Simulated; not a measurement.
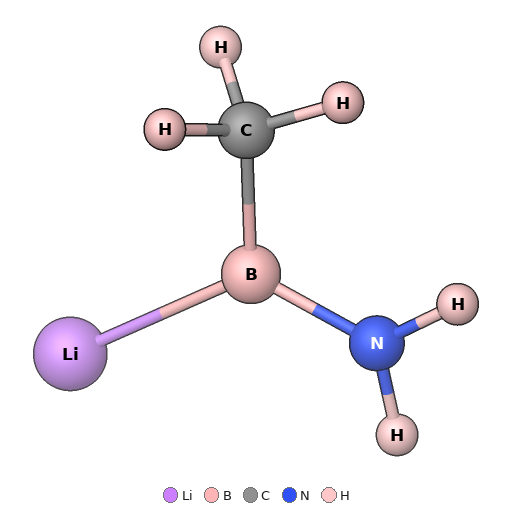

Distant atoms are faded towards the background colour. Computed geometry: PBE0-D4/def2-TZVP optimisation. No frequency run is at hand to confirm it as a minimum.

Q: List the symmetry elements and name the point group.

A: It has 1 mirror plane, so the point group is Cs. The group has 2 operations. The geometry is achiral, and symmetry allows a dipole moment.

Run time: a run of the PBE0-D4/def2-TZVP calculation behind this (9 atoms in its input) took 36 s on 2 threads of Intel Xeon at 2.5 GHz. The host was shared, so the time is rough. The program was a development build.
